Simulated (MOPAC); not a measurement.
Excited-state calculation, with input and output: C$_{9}$H$_{27}$N$_{3}$Si$_{3}$ (part 1 of 2)

The run: excited-state calculation of C$_{9}$H$_{27}$N$_{3}$Si$_{3}$ (cyclo-(Me2SiNMe)3). Method and program: MNDO, closed shell, COSMO solvent hexane (MOPAC 23.2.5).

The geometry comes from this level: GFN2-xTB.

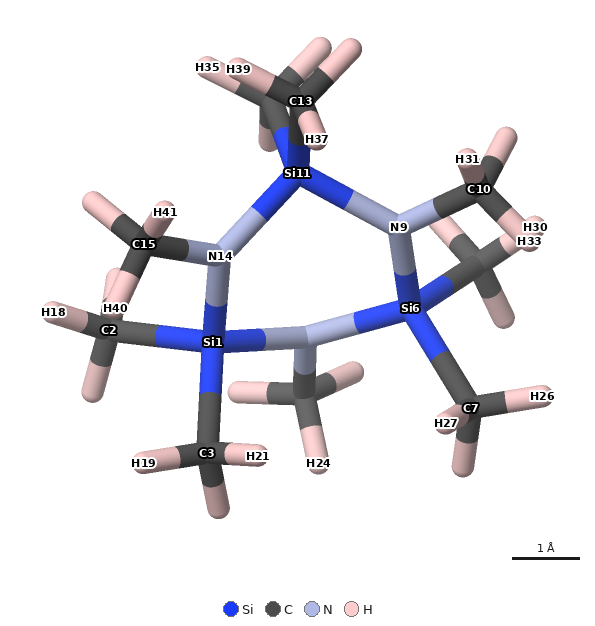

Figure 1. The input geometry (stick view, seen at a tilt; atoms are numbered from 1 in the order of the input).

### Input file (input.mop)
```
MNDO C.I.=(6,3) ITRY=80 PL GEO-OK 1SCF EPS=1.88 PECI N**2=1.89 DAMP=1.0 MECI AUX(PRECISION=6) THREADS=1
cyclo-(Me2SiNMe)3

Si  0.11406 1 -1.13686 1  1.32256 1
C   0.06568 1 -0.87629 1  3.21543 1
C   0.19246 1 -3.01267 1  0.94950 1
N  -1.29787 1 -0.40289 1  0.62524 1
C  -2.55778 1 -0.75401 1  1.24672 1
Si -1.39973 1  0.09264 1 -1.03660 1
C  -1.85581 1 -1.36948 1 -2.18471 1
C  -2.73984 1  1.44785 1 -1.18594 1
N   0.14980 1  0.71737 1 -1.50178 1
C   0.23852 1  1.28021 1 -2.83180 1
Si  1.35779 1  1.08174 1 -0.30922 1
C   0.82701 1  2.56438 1  0.77917 1
C   3.01218 1  1.48325 1 -1.15377 1
N   1.50879 1 -0.36379 1  0.64051 1
C   2.79242 1 -0.74591 1  1.18856 1
H  -0.60641 1 -1.57402 1  3.70469 1
H  -0.24767 1  0.12990 1  3.47697 1
H   1.05247 1 -1.03132 1  3.63974 1
H   0.93729 1 -3.52158 1  1.55378 1
H  -0.76404 1 -3.48431 1  1.15506 1
H   0.43190 1 -3.19400 1 -0.09387 1
H  -2.45571 1 -0.74639 1  2.32879 1
H  -3.32495 1 -0.03734 1  0.96540 1
H  -2.89706 1 -1.74945 1  0.94516 1
H  -2.65616 1 -1.96039 1 -1.74932 1
H  -2.19794 1 -1.03576 1 -3.15960 1
H  -1.00664 1 -2.02827 1 -2.33845 1
H  -3.74191 1  1.03120 1 -1.19345 1
H  -2.68125 1  2.16437 1 -0.37217 1
H  -2.61506 1  1.99681 1 -2.11375 1
H   1.27220 1  1.28653 1 -3.16969 1
H  -0.13747 1  2.30806 1 -2.86228 1
H  -0.34982 1  0.68404 1 -3.52690 1
H   0.69393 1  3.47338 1  0.19950 1
H   1.54813 1  2.77774 1  1.56299 1
H  -0.12070 1  2.33247 1  1.25485 1
H   3.35580 1  0.67402 1 -1.78894 1
H   2.92374 1  2.37377 1 -1.76541 1
H   3.78072 1  1.67677 1 -0.41430 1
H   2.77918 1 -1.79697 1  1.46902 1
H   3.57672 1 -0.59549 1  0.45015 1
H   3.04299 1 -0.15931 1  2.07813 1
```

### File mol.xyz
```
42
cyclo-(Me2SiNMe)3
Si     0.114060    -1.136860     1.322560
C      0.065680    -0.876290     3.215430
C      0.192460    -3.012670     0.949500
N     -1.297870    -0.402890     0.625240
C     -2.557780    -0.754010     1.246720
Si    -1.399730     0.092640    -1.036600
C     -1.855810    -1.369480    -2.184710
C     -2.739840     1.447850    -1.185940
N      0.149800     0.717370    -1.501780
C      0.238520     1.280210    -2.831800
Si     1.357790     1.081740    -0.309220
C      0.827010     2.564380     0.779170
C      3.012180     1.483250    -1.153770
N      1.508790    -0.363790     0.640510
C      2.792420    -0.745910     1.188560
H     -0.606410    -1.574020     3.704690
H     -0.247670     0.129900     3.476970
H      1.052470    -1.031320     3.639740
H      0.937290    -3.521580     1.553780
H     -0.764040    -3.484310     1.155060
H      0.431900    -3.194000    -0.093870
H     -2.455710    -0.746390     2.328790
H     -3.324950    -0.037340     0.965400
H     -2.897060    -1.749450     0.945160
H     -2.656160    -1.960390    -1.749320
H     -2.197940    -1.035760    -3.159600
H     -1.006640    -2.028270    -2.338450
H     -3.741910     1.031200    -1.193450
H     -2.681250     2.164370    -0.372170
H     -2.615060     1.996810    -2.113750
H      1.272200     1.286530    -3.169690
H     -0.137470     2.308060    -2.862280
H     -0.349820     0.684040    -3.526900
H      0.693930     3.473380     0.199500
H      1.548130     2.777740     1.562990
H     -0.120700     2.332470     1.254850
H      3.355800     0.674020    -1.788940
H      2.923740     2.373770    -1.765410
H      3.780720     1.676770    -0.414300
H      2.779180    -1.796970     1.469020
H      3.576720    -0.595490     0.450150
H      3.042990    -0.159310     2.078130
```

Run on 1 thread of Arm Neoverse N1, 98 GiB of memory available, shared host.

Run as:
```bash
obabel mol.xyz -omop -xk "MNDO C.I.=(6,3) ITRY=80 PL GEO-OK 1SCF EPS=1.88 PECI N**2=1.89 DAMP=1.0 MECI AUX(PRECISION=6) THREADS=1" -O input.mop
mopac input.mop
```

### Output
```
MOPAC v23.2.5
MNDO CALCULATION RESULTS

 *  MNDO       - The MNDO Hamiltonian to be used
 *  GEO-OK     - OVERRIDE INTERATOMIC DISTANCE AND OTHER SAFETY CHECKS
 *  C.I.=(N,M) - 3 DOUBLY FILLED LEVELS USED IN A C.I. INVOLVING 6 M.O.'S
 *  EPS=1.88   - USE COSMO IMPLICIT SOLVATION MODEL
 *  N**2=1.89  - USED IN COSMO-CI
 *  1SCF       - DO 1 SCF AND THEN STOP
 *  PECI       - SINGLE AND PAIRED ELECTRON EXCITATIONS ONLY
 *  THREADS=1  - MULTI-THREADING NOT USED
 *  ITRY=      - DO A MAXIMUM OF    80 ITERATIONS FOR SCF
 *  DAMP=      - DAMP SCF OSCILLATIONS USING DAMP=  1.00
 *  AUX        - OUTPUT AUXILIARY INFORMATION
 *  MECI       - M.E.C.I. WORKING TO BE PRINTED
 *  PL         - MONITOR CONVERGENCE IN DENSITY MATRIX
MNDO C.I.=(6,3) ITRY=80 PL GEO-OK 1SCF EPS=1.88 PECI N**2=1.89 DAMP=1.0 MECI AUX(PRECISION=6) THREADS=1
 cyclo-(Me2SiNMe)3

   ATOM   CHEMICAL          X               Y               Z
  NUMBER   SYMBOL      (ANGSTROMS)     (ANGSTROMS)     (ANGSTROMS)

     1      Si          0.11406000  *  -1.13686000  *   1.32256000  *
     2       C          0.06568000  *  -0.87629000  *   3.21543000  *
     3       C          0.19246000  *  -3.01267000  *   0.94950000  *
     4       N         -1.29787000  *  -0.40289000  *   0.62524000  *
     5       C         -2.55778000  *  -0.75401000  *   1.24672000  *
     6      Si         -1.39973000  *   0.09264000  *  -1.03660000  *
     7       C         -1.85581000  *  -1.36948000  *  -2.18471000  *
     8       C         -2.73984000  *   1.44785000  *  -1.18594000  *
     9       N          0.14980000  *   0.71737000  *  -1.50178000  *
    10       C          0.23852000  *   1.28021000  *  -2.83180000  *
    11      Si          1.35779000  *   1.08174000  *  -0.30922000  *
    12       C          0.82701000  *   2.56438000  *   0.77917000  *
    13       C          3.01218000  *   1.48325000  *  -1.15377000  *
    14       N          1.50879000  *  -0.36379000  *   0.64051000  *
    15       C          2.79242000  *  -0.74591000  *   1.18856000  *
    16       H         -0.60641000  *  -1.57402000  *   3.70469000  *
    17       H         -0.24767000  *   0.12990000  *   3.47697000  *
    18       H          1.05247000  *  -1.03132000  *   3.63974000  *
    19       H          0.93729000  *  -3.52158000  *   1.55378000  *
    20       H         -0.76404000  *  -3.48431000  *   1.15506000  *
    21       H          0.43190000  *  -3.19400000  *  -0.09387000  *
    22       H         -2.45571000  *  -0.74639000  *   2.32879000  *
    23       H         -3.32495000  *  -0.03734000  *   0.96540000  *
    24       H         -2.89706000  *  -1.74945000  *   0.94516000  *
    25       H         -2.65616000  *  -1.96039000  *  -1.74932000  *
    26       H         -2.19794000  *  -1.03576000  *  -3.15960000  *
    27       H         -1.00664000  *  -2.02827000  *  -2.33845000  *
    28       H         -3.74191000  *   1.03120000  *  -1.19345000  *
    29       H         -2.68125000  *   2.16437000  *  -0.37217000  *
    30       H         -2.61506000  *   1.99681000  *  -2.11375000  *
    31       H          1.27220000  *   1.28653000  *  -3.16969000  *
    32       H         -0.13747000  *   2.30806000  *  -2.86228000  *
    33       H         -0.34982000  *   0.68404000  *  -3.52690000  *
    34       H          0.69393000  *   3.47338000  *   0.19950000  *
    35       H          1.54813000  *   2.77774000  *   1.56299000  *
    36       H         -0.12070000  *   2.33247000  *   1.25485000  *
    37       H          3.35580000  *   0.67402000  *  -1.78894000  *
    38       H          2.92374000  *   2.37377000  *  -1.76541000  *
    39       H          3.78072000  *   1.67677000  *  -0.41430000  *
    40       H          2.77918000  *  -1.79697000  *   1.46902000  *
    41       H          3.57672000  *  -0.59549000  *   0.45015000  *
    42       H          3.04299000  *  -0.15931000  *   2.07813000  *

          CARTESIAN COORDINATES

    NO.       ATOM           X           Y           Z

     1        Si          0.1141     -1.1369      1.3226
     2         C          0.0657     -0.8763      3.2154
     3         C          0.1925     -3.0127      0.9495
     4         N         -1.2979     -0.4029      0.6252
     5         C         -2.5578     -0.7540      1.2467
     6        Si         -1.3997      0.0926     -1.0366
     7         C         -1.8558     -1.3695     -2.1847
     8         C         -2.7398      1.4479     -1.1859
     9         N          0.1498      0.7174     -1.5018
    10         C          0.2385      1.2802     -2.8318
    11        Si          1.3578      1.0817     -0.3092
    12         C          0.8270      2.5644      0.7792
    13         C          3.0122      1.4832     -1.1538
    14         N          1.5088     -0.3638      0.6405
    15         C          2.7924     -0.7459      1.1886
    16         H         -0.6064     -1.5740      3.7047
    17         H         -0.2477      0.1299      3.4770
    18         H          1.0525     -1.0313      3.6397
    19         H          0.9373     -3.5216      1.5538
    20         H         -0.7640     -3.4843      1.1551
    21         H          0.4319     -3.1940     -0.0939
    22         H         -2.4557     -0.7464      2.3288
    23         H         -3.3250     -0.0373      0.9654
    24         H         -2.8971     -1.7494      0.9452
    25         H         -2.6562     -1.9604     -1.7493
    26         H         -2.1979     -1.0358     -3.1596
    27         H         -1.0066     -2.0283     -2.3384
    28         H         -3.7419      1.0312     -1.1934
    29         H         -2.6812      2.1644     -0.3722
    30         H         -2.6151      1.9968     -2.1138
    31         H          1.2722      1.2865     -3.1697
    32         H         -0.1375      2.3081     -2.8623
    33         H         -0.3498      0.6840     -3.5269
    34         H          0.6939      3.4734      0.1995
    35         H          1.5481      2.7777      1.5630
    36         H         -0.1207      2.3325      1.2549
    37         H          3.3558      0.6740     -1.7889
    38         H          2.9237      2.3738     -1.7654
    39         H          3.7807      1.6768     -0.4143
    40         H          2.7792     -1.7970      1.4690
    41         H          3.5767     -0.5955      0.4501
    42         H          3.0430     -0.1593      2.0781

           Empirical Formula: C9 H27 N3 Si3  =    42 atoms

      MOLECULAR POINT GROUP   :   Cs

      RHF CALCULATION, NO. OF DOUBLY OCCUPIED LEVELS = 45

 ITERATION   1 PLS= 0.100E+01 0.000E+00 ENERGY    16381.307599 DELTAE    0.0000000
 ITERATION   2 PLS= 0.112E+01 0.000E+00 ENERGY     -116.334889 DELTAE    0.0000000
 ITERATION   3 PLS= 0.434E-01 0.000E+00 ENERGY     -153.410649 DELTAE  -37.0757595
 ITERATION   4 PLS= 0.246E-01 0.000E+00 ENERGY     -187.899115 DELTAE  -34.4884661
 ITERATION   5 PLS= 0.139E-01 0.000E+00 ENERGY     -176.456027 DELTAE   11.4430879
 ITERATION   6 PLS= 0.878E-02 0.000E+00 ENERGY     -176.824436 DELTAE   -0.3684090
 ITERATION   7 PLS= 0.522E-02 0.000E+00 ENERGY     -177.234573 DELTAE   -0.4101367
 ITERATION   8 PLS= 0.756E-03 0.000E+00 ENERGY     -176.970891 DELTAE    0.2636817
 ITERATION   9 PLS= 0.345E-03 0.000E+00 ENERGY     -176.972440 DELTAE   -0.0015493
 ITERATION  10 PLS= 0.176E-03 0.000E+00 ENERGY     -176.973274 DELTAE   -0.0008335
 ITERATION  11 PLS= 0.145E-04 0.000E+00 ENERGY     -176.972854 DELTAE    0.0004199
                           AFTER MECI, ENERGY    -177.1673783
 ITERATION   1 PLS= 0.763E-05 0.000E+00 ENERGY     -177.242865 DELTAE -277.2428654
 ITERATION   2 PLS= 0.104E-02 0.000E+00 ENERGY     -177.246887 DELTAE   -0.0040215
 ITERATION   3 PLS= 0.520E-03 0.000E+00 ENERGY     -177.247672 DELTAE   -0.0007853
 ITERATION   4 PLS= 0.259E-03 0.000E+00 ENERGY     -177.248199 DELTAE   -0.0005262
 ITERATION   5 PLS= 0.355E-04 0.000E+00 ENERGY     -177.247944 DELTAE    0.0002541
                           AFTER MECI, ENERGY    -177.4419986

 -------------------------------------------------------------------------------
 MNDO C.I.=(6,3) ITRY=80 PL GEO-OK 1SCF EPS=1.88 PECI N**2=1.89 DAMP=1.0 MECI AUX(PRECISION=6) THREADS=1
 cyclo-(Me2SiNMe)3

     1SCF WAS SPECIFIED, SO BFGS WAS NOT USED
     SCF FIELD WAS ACHIEVED

                              MNDO CALCULATION

          FINAL HEAT OF FORMATION =       -177.44200 KCAL/MOL =    -742.41732 KJ/MOL
          VAN DER WAALS AREA      =        280.27 SQUARE ANGSTROMS

          DIELECTRIC ENERGY       =         -0.01216 EV
          COSMO AREA              =        280.27 SQUARE ANGSTROMS
          COSMO VOLUME            =        364.31 CUBIC ANGSTROMS

          IONIZATION POTENTIAL    =          9.346225 EV          STATE:   1 SINGLET A'
          HOMO LUMO ENERGIES (EV) =         -9.346  1.731
          NO. OF FILLED LEVELS    =         45
          MOLECULAR WEIGHT        =        261.5889         POINT GROUP:  Cs

          MOLECULAR DIMENSIONS (Angstroms)

            Atom       Atom       Distance
            H    31    H    16     7.67913
            H    41    H    28     7.66991
            H    35    H    27     6.22756

          SCF CALCULATIONS        =          2

          WALL-CLOCK TIME         =      0.074 SECONDS
          COMPUTATION TIME        =      0.074 SECONDS

   ATOM   CHEMICAL          X               Y               Z
  NUMBER   SYMBOL      (ANGSTROMS)     (ANGSTROMS)     (ANGSTROMS)
```
